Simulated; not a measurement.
| atom | x (Å) | y (Å) | z (Å) |
| --- | --- | --- | --- |
| Si | -0.4128 | -0.0071 | 0.3585 |
| Cl | -0.1688 | 1.5404 | -1.0297 |
| H | -0.4240 | -1.2504 | -0.4355 |
| H | 0.7005 | 0.1285 | 1.3136 |
| N | -1.8760 | 0.0817 | 1.2219 |
| H | 2.1082 | 0.3854 | -1.3272 |
| O | 2.4717 | -0.4583 | -1.0398 |
| H | -2.7517 | -0.1394 | 0.7759 |
| H | -1.9997 | 0.7646 | 1.9520 |
| H | 2.3527 | -1.0456 | -1.7897 |

The reactant side of a reaction path; geometry: PBE0-D4/def2-TZVP.

The calculation used RKS PBE0-D4/def2-TZVPP.

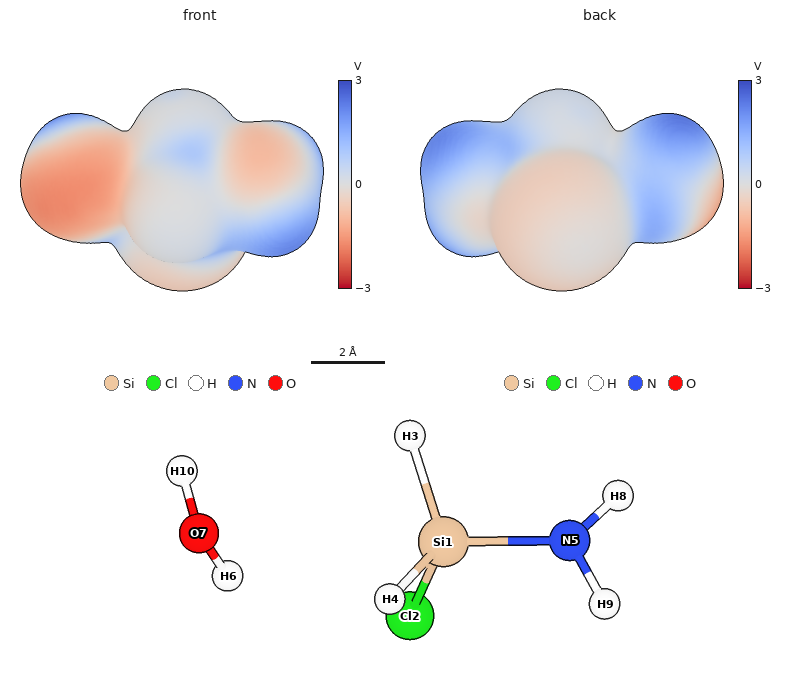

ClH$_{4}$NSi···H$_{2}$O. The molecular electrostatic potential painted on the density surface at 0.002 e/bohr³, seen from the front and from behind; the colour scale runs from red (negative) to blue (positive). The bare structure is drawn below in the same view.

Where is the surface potential most negative and most positive?

The most negative region (about −1.7 V, or −39 kcal/mol for a unit charge) lies over O7, the most positive (about +2.2 V, or +51 kcal/mol for a unit charge) over H10. O7 is a likely acceptor of a hydrogen bond.

Cost: the PBE0-D4/def2-TZVPP run behind this (10 atoms in its input) took 5 s on 4 threads of Intel Xeon at 2.5 GHz. Launch command: `dft run in.yaml --threads 4 --pin off --events-out ev --progress --plain --max-ram 9574MiB`. The host was shared, so the time is rough. The program was a development build.
